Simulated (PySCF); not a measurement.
# NbI3: ligand-field states

Wanted: ligand-field states for NbI3.

Computed with PySCF 2.14.0 and routines of our own; the level stands in each step. Atoms count from 0.

## (1) The starting structure

4 atoms, charge 0, states of the metal's open shell are computed; geometry from: model geometry, bond lengths from ionic radii.

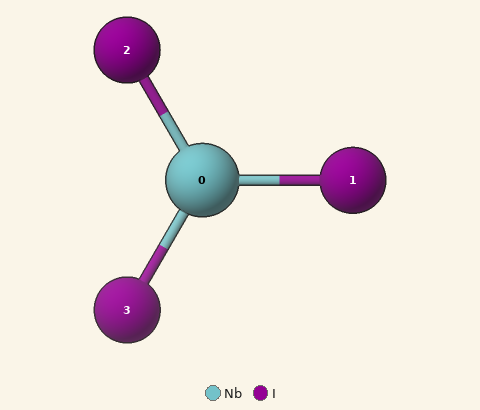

The starting geometry (niobium teal, iodine purple); sticks join atoms by distance alone.

## (2) Ligand-field states: state-averaged CASSCF

Job settings and geometry (Å):

```
{"job": {"kind": "lf", "basis": {"metal": "x2c-TZVPall", "ligand": "x2c-SVPall"}, "nevpt": true}, "charge": 0, "metal": "Nb", "open_shell": "d2"}
Nb     0.000000     0.000000     0.000000
I      2.600000     0.000000     0.000000
I     -1.300000     2.251666     0.000000
I     -1.300000    -2.251666     0.000000
```

With the program's defaults for keys left out, this is: state-averaged CASSCF of the metal d shell, SC-NEVPT2 on the averaged canonical orbitals, state-interaction spin-orbit coupling.

Started as:

```console
$ OMP_NUM_THREADS=1 python lf_run.py task.json out
```

The driver reads the jobs from task.json and runs them one after another.

Output:

```text
basis functions 171, electrons 200, active (2e, 5o)
stage 1: DIIS on the effective Fock matrix, level shift 0.30
cycle   1  E = -25153.5859461921  dE = -2.515e+04  max|g| = 1.684e-01
cycle   2  E = -25153.5916190599  dE = -5.673e-03  max|g| = 2.749e-01
cycle   3  E = -25153.6248544838  dE = -3.324e-02  max|g| = 1.795e-01
cycle   4  E = -25153.6512697551  dE = -2.642e-02  max|g| = 1.070e-01
cycle   5  E = -25153.6659590183  dE = -1.469e-02  max|g| = 4.909e-02
cycle   6  E = -25153.6693792757  dE = -3.420e-03  max|g| = 2.375e-02
cycle   7  E = -25153.6700710087  dE = -6.917e-04  max|g| = 1.612e-02
cycle   8  E = -25153.6703401243  dE = -2.691e-04  max|g| = 9.246e-03
cycle   9  E = -25153.6704045633  dE = -6.444e-05  max|g| = 6.781e-03
cycle  10  E = -25153.6704313778  dE = -2.681e-05  max|g| = 5.080e-03
cycle  11  E = -25153.6704447599  dE = -1.338e-05  max|g| = 3.825e-03
...
cycle  35  E = -25153.6704608947  dE = -2.272e-08  max|g| = 3.533e-04
cycle  36  E = -25153.6704609134  dE = -1.871e-08  max|g| = 3.255e-04
cycle  37  E = -25153.6704609303  dE = -1.686e-08  max|g| = 2.963e-04
cycle  38  E = -25153.6704609430  dE = -1.274e-08  max|g| = 2.735e-04
cycle  39  E = -25153.6704609516  dE = -8.582e-09  max|g| = 2.593e-04
cycle  40  E = -25153.6704609574  dE = -5.766e-09  max|g| = 2.483e-04
stage 2: quasi-Newton rotations from the point of smallest gradient
cycle  42  E = -25153.6704609711  dE = -1.376e-08  max|g| = 1.953e-04
cycle  43  E = -25153.6704610159  dE = -4.481e-08  max|g| = 2.098e-05
cycle  44  E = -25153.6704610176  dE = -1.615e-09  max|g| = 1.146e-05
cycle  45  E = -25153.6704610179  dE = -3.529e-10  max|g| = 3.865e-06
converged average energy = -25153.6704610179

 mult deg   label        CASSCF/cm-1   NEVPT2/cm-1
   3   2   3E''                0.0           0.0
   1   1   1A1'             6377.3        3341.4
   3   1   3A2'             1776.4        3874.8
   1   2   1E''             8293.8        6724.8
   3   2   3E'              7218.7        8020.9
   1   2   1E'              8810.5        9648.2
   1   2   1E'             15110.6       14571.6
   3   1   3A2''           12104.3       14676.0
   3   1   3A1''           11940.3       14683.2
   1   1   1A1'            17512.6       16774.9
   3   2   3E''            15998.7       17035.8
   1   2   1E''            19309.7       20474.3
   1   1   1A1''           21825.0       22525.0
   1   1   1A2''           22688.9       23204.4
   3   1   3A2'            29367.1       30112.2
   1   2   1E'             33372.4       33891.5
   1   1   1A1'            41235.3       38745.2

spin-orbit levels / cm-1
      0.00  x1  3E'' 0.96
    199.11  x1  3E'' 1.00
    332.01  x2  3E'' 0.98
    569.16  x2  3E'' 0.99
   3724.87  x1  1A1' 0.85 3A2' 0.15
   4275.30  x2  3A2' 0.97
   4470.94  x1  3A2' 0.83 1A1' 0.13 3E'' 0.04
   7104.06  x2  1E'' 0.92 3E' 0.07
   8377.26  x1  3E' 1.00
   8377.76  x1  3E' 1.00
   8428.11  x2  3E' 0.99
   8558.87  x2  3E' 0.93 1E'' 0.06
  10000.68  x2  1E' 0.98
  14889.26  x2  1E' 0.60 3A2'' 0.19 3A1'' 0.19
  15024.45  x2  1E' 0.38 3A2'' 0.31 3A1'' 0.28
  15103.39  x1  3A2'' 1.00
  15111.20  x1  3A1'' 1.00
  15302.85  x2  3A1'' 0.51 3A2'' 0.48
  16971.51  x1  1A1' 0.73 3E'' 0.27
  17281.28  x2  3E'' 0.98
  17446.94  x2  3E'' 0.99
  17690.63  x1  3E'' 1.00
  17917.68  x1  3E'' 0.73 1A1' 0.27
  20900.81  x2  1E'' 0.99
  22957.80  x1  1A1'' 1.00
  23636.10  x1  1A2'' 1.00
  30541.15  x1  3A2' 1.00
  30549.32  x2  3A2' 1.00
  34318.36  x2  1E' 1.00
  39182.68  x1  1A1' 1.00
```

It took 50 s on 1 thread of Arm Neoverse V1, shared host; peak memory 0.57 GiB.

Warnings kept with the result: strongly covalent, metal-shell active space is small for this complex.

From this job:

```tsv
quantity	value
spin-orbit constant ζ	332 cm⁻¹
```

Powder susceptibility:

```tsv
T (K)	χT (cm³ K/mol)	μ(eff)
2	0.005	0.20
5	0.012	0.31
10	0.024	0.44
20	0.048	0.62
30	0.072	0.76
50	0.121	0.98
75	0.183	1.21
100	0.248	1.41
150	0.374	1.73
200	0.479	1.96
250	0.563	2.12
300	0.629	2.24
```

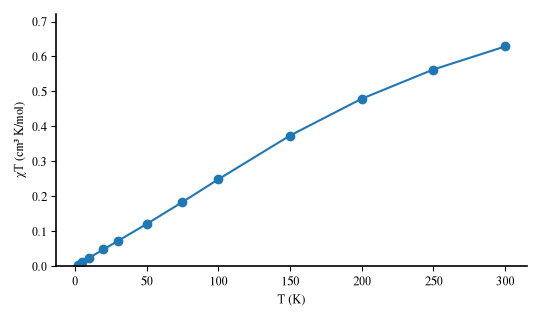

χT against temperature.

Orbitals, density, ELF and potential are computed afterwards from the orbital file.

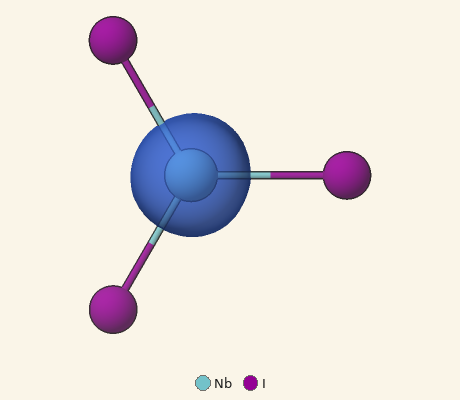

Spin density at ±0.06 e/Å³ (alpha excess blue, beta excess red).

In these pictures sticks join atoms by distance alone, so bonds to metals can be missing or extra.

## (3) Ligand-field states: state-averaged CASSCF (pyramidal angle at 95°)

Job settings and geometry (Å):

```
{"job": {"kind": "lf", "basis": {"metal": "x2c-TZVPall", "ligand": "x2c-SVPall"}, "nevpt": true, "reuse": true}, "charge": 0, "metal": "Nb", "open_shell": "d2"}
Nb     0.000000     0.000000     0.000000
I      2.590106     0.000000    -0.226605
I     -1.295053     2.243098    -0.226605
I     -1.295053    -2.243098    -0.226605
```

Method: state-averaged CASSCF of the metal d shell, SC-NEVPT2 on the averaged canonical orbitals, state-interaction spin-orbit coupling.

Output:

```text
basis functions 171, electrons 200, active (2e, 5o)
start from the orbitals of the previous structure
stage 1: DIIS on the effective Fock matrix, level shift 0.30
cycle   1  E = -25152.7845047494  dE = -2.515e+04  max|g| = 3.149e+00
cycle   2  E = -25153.5621854587  dE = -7.777e-01  max|g| = 2.881e-01
cycle   3  E = -25153.6489830827  dE = -8.680e-02  max|g| = 1.137e-01
cycle   4  E = -25153.6642559763  dE = -1.527e-02  max|g| = 3.705e-02
cycle   5  E = -25153.6686299329  dE = -4.374e-03  max|g| = 1.849e-02
cycle   6  E = -25153.6695216780  dE = -8.917e-04  max|g| = 1.140e-02
cycle   7  E = -25153.6698220250  dE = -3.003e-04  max|g| = 6.952e-03
cycle   8  E = -25153.6699243670  dE = -1.023e-04  max|g| = 3.988e-03
cycle   9  E = -25153.6699616507  dE = -3.728e-05  max|g| = 2.729e-03
cycle  10  E = -25153.6699745121  dE = -1.286e-05  max|g| = 1.794e-03
...
cycle  32  E = -25153.6699832400  dE = -6.548e-10  max|g| = 3.568e-05
cycle  33  E = -25153.6699832405  dE = -5.202e-10  max|g| = 3.082e-05
cycle  34  E = -25153.6699832410  dE = -4.766e-10  max|g| = 2.682e-05
cycle  35  E = -25153.6699832414  dE = -3.747e-10  max|g| = 2.302e-05
cycle  36  E = -25153.6699832416  dE = -2.001e-10  max|g| = 2.135e-05
cycle  37  E = -25153.6699832418  dE = -2.219e-10  max|g| = 1.911e-05
cycle  38  E = -25153.6699832420  dE = -1.819e-10  max|g| = 1.575e-05
cycle  39  E = -25153.6699832421  dE = -1.382e-10  max|g| = 1.318e-05
cycle  40  E = -25153.6699832422  dE = -1.164e-10  max|g| = 1.213e-05
stage 2: quasi-Newton rotations from the point of smallest gradient
cycle  42  E = -25153.6699832424  dE = -1.382e-10  max|g| = 9.670e-06
converged average energy = -25153.6699832424

 mult deg   label        CASSCF/cm-1   NEVPT2/cm-1
   3   2   3E                  0.0           0.0
   1   1   1A1              6416.0        3407.4
   3   1   3A2              1739.6        3800.0
   1   2   1E               8112.2        7071.9
   3   2   3E               7150.2        7967.0
   1   2   1E               8976.7        9243.9
   1   2   1E              15029.8       14499.4
   3   1   3A1             11969.2       14505.1
   3   1   3A2             11920.7       14596.6
   1   1   1A1             17464.2       16709.5
   3   2   3E              15890.4       16877.6
   1   2   1E              19246.8       20347.5
   1   1   1A2             21703.5       22364.3
   1   1   1A1             22528.0       22997.6
   3   1   3A2             29039.1       29768.5
   1   2   1E              33066.2       33559.4
   1   1   1A1             41002.3       38461.9

spin-orbit levels / cm-1
      0.00  x1  3E 0.96
    201.64  x1  3E 1.00
    318.16  x2  3E 0.98
    534.79  x2  3E 0.99
   3760.30  x1  1A1 0.80 3A2 0.19
   4197.50  x2  3A2 0.97
   4402.30  x1  3A2 0.78 1A1 0.18 3E 0.04
   7404.04  x2  1E 0.89 3E 0.10
   8303.32  x1  3E 1.00
   8304.20  x1  3E 1.00
   8361.15  x2  3E 0.99
   8483.45  x2  3E 0.88 1E 0.09
   9629.40  x2  1E 0.96
  14766.10  x2  1E 0.40 3A1 0.36 3A2 0.22
  14913.69  x2  1E 0.58 3A1 0.28 3A2 0.12
  14919.73  x1  3A1 1.00
  15007.91  x1  3A2 0.99
  15155.07  x2  3A2 0.64 3A1 0.35
  16867.78  x1  1A1 0.69 3E 0.31
  17120.44  x2  3E 0.98
  17278.85  x2  3E 0.99
  17508.10  x1  3E 1.00
  17761.47  x1  3E 0.69 1A1 0.31
  20758.62  x2  1E 0.99
  22782.95  x1  1A2 1.00
  23414.88  x1  1A1 1.00
  30184.65  x1  3A2 1.00
  30192.50  x2  3A2 1.00
  33972.89  x2  1E 1.00
  38886.12  x1  1A1 1.00
```

Wall time 43 s (1 thread of Arm Neoverse V1, shared host); peak memory 0.57 GiB.

Warnings kept with the result: strongly covalent, metal-shell active space is small for this complex.

In short:

```tsv
quantity	value
spin-orbit constant ζ	332 cm⁻¹
```

Powder susceptibility:

```tsv
T (K)	χT (cm³ K/mol)	μ(eff)
2	0.005	0.20
20	0.050	0.63
100	0.258	1.44
300	0.645	2.27
```

## (4) Ligand-field states: state-averaged CASSCF (pyramidal angle at 100°)

Job settings and geometry (Å):

```
{"job": {"kind": "lf", "basis": {"metal": "x2c-TZVPall", "ligand": "x2c-SVPall"}, "nevpt": true, "reuse": true}, "charge": 0, "metal": "Nb", "open_shell": "d2"}
Nb     0.000000     0.000000     0.000000
I      2.560500     0.000000    -0.451485
I     -1.280250     2.217458    -0.451485
I     -1.280250    -2.217458    -0.451485
```

Level: state-averaged CASSCF of the metal d shell, SC-NEVPT2 on the averaged canonical orbitals, state-interaction spin-orbit coupling.

Output:

```text
basis functions 171, electrons 200, active (2e, 5o)
start from the orbitals of the previous structure
stage 1: DIIS on the effective Fock matrix, level shift 0.30
cycle   1  E = -25152.7915531414  dE = -2.515e+04  max|g| = 3.135e+00
cycle   2  E = -25153.5621862768  dE = -7.706e-01  max|g| = 2.866e-01
cycle   3  E = -25153.6476443561  dE = -8.546e-02  max|g| = 1.130e-01
cycle   4  E = -25153.6627499417  dE = -1.511e-02  max|g| = 3.753e-02
cycle   5  E = -25153.6670705208  dE = -4.321e-03  max|g| = 1.872e-02
cycle   6  E = -25153.6679560371  dE = -8.855e-04  max|g| = 1.162e-02
cycle   7  E = -25153.6682631035  dE = -3.071e-04  max|g| = 7.102e-03
cycle   8  E = -25153.6683690649  dE = -1.060e-04  max|g| = 4.493e-03
cycle   9  E = -25153.6684085856  dE = -3.952e-05  max|g| = 3.039e-03
cycle  10  E = -25153.6684218524  dE = -1.327e-05  max|g| = 2.018e-03
...
cycle  32  E = -25153.6684303458  dE = -1.746e-10  max|g| = 2.554e-05
cycle  33  E = -25153.6684303460  dE = -1.855e-10  max|g| = 2.509e-05
cycle  34  E = -25153.6684303462  dE = -1.783e-10  max|g| = 2.318e-05
cycle  35  E = -25153.6684303464  dE = -2.001e-10  max|g| = 2.108e-05
cycle  36  E = -25153.6684303466  dE = -1.528e-10  max|g| = 1.915e-05
cycle  37  E = -25153.6684303467  dE = -1.892e-10  max|g| = 1.573e-05
cycle  38  E = -25153.6684303469  dE = -1.492e-10  max|g| = 1.412e-05
cycle  39  E = -25153.6684303470  dE = -1.164e-10  max|g| = 1.260e-05
cycle  40  E = -25153.6684303471  dE = -8.004e-11  max|g| = 1.055e-05
stage 2: quasi-Newton rotations from the point of smallest gradient
cycle  42  E = -25153.6684303472  dE = -1.164e-10  max|g| = 9.391e-06
converged average energy = -25153.6684303472

 mult deg   label        CASSCF/cm-1   NEVPT2/cm-1
   3   2   3E                  0.0           0.0
   3   1   3A2              1633.3        3584.1
   1   1   1A1              6537.4        3605.0
   1   2   1E               7787.9        7060.1
   3   2   3E               6971.8        7824.9
   1   2   1E               9266.1        9093.1
   3   1   3A1             11590.2       14018.9
   1   2   1E              14808.7       14296.8
   3   1   3A2             11891.8       14370.0
   3   2   3E              15591.7       16431.4
   1   1   1A1             17331.4       16527.5
   1   2   1E              19085.6       19997.4
   1   1   1A2             21363.2       21907.2
   1   1   1A1             22067.9       22394.6
   3   1   3A2             28101.4       28768.7
   1   2   1E              32197.5       32601.9
   1   1   1A1             40353.6       37658.1

spin-orbit levels / cm-1
      0.00  x1  3E 0.95
    208.83  x1  3E 1.00
    275.55  x2  3E 0.98
    443.04  x2  3E 0.99
   3808.34  x1  3A2 0.50 1A1 0.50
   3946.08  x2  3A2 0.97
   4263.15  x1  1A1 0.49 3A2 0.47 3E 0.04
   7337.32  x2  1E 0.87 3E 0.11
   8101.25  x1  3E 0.99
   8103.26  x1  3E 1.00
   8181.82  x2  3E 0.98
   8299.89  x2  3E 0.86 1E 0.10
   9459.31  x2  1E 0.95
  14349.60  x2  3A1 0.79 1E 0.10 3A2 0.10
  14395.90  x1  3A1 1.00
  14627.57  x2  1E 0.84 3A1 0.13
  14733.56  x1  3A2 0.99
  14813.69  x2  3A2 0.89 3A1 0.07 1E 0.04
  16544.89  x1  1A1 0.52 3E 0.47
  16670.26  x2  3E 0.97
  16801.74  x2  3E 0.99
  16991.18  x1  3E 1.00
  17348.71  x1  3E 0.52 1A1 0.47
  20364.23  x2  1E 1.00
  22284.13  x1  1A2 1.00
  22769.57  x1  1A1 1.00
  29147.27  x1  3A2 1.00
  29154.05  x2  3A2 1.00
  32976.04  x2  1E 1.00
  38043.20  x1  1A1 1.00
```

Run time: 42 s. Hardware: 1 thread of Arm Neoverse V1, shared host; peak memory 0.58 GiB.

Warnings kept with the result: strongly covalent, metal-shell active space is small for this complex.

In short:

```tsv
quantity	value
spin-orbit constant ζ	330 cm⁻¹
```

Powder susceptibility:

```tsv
T (K)	χT (cm³ K/mol)	μ(eff)
2	0.005	0.21
20	0.055	0.66
100	0.291	1.52
300	0.691	2.35
```

(Part 1 of 2 ends here.)
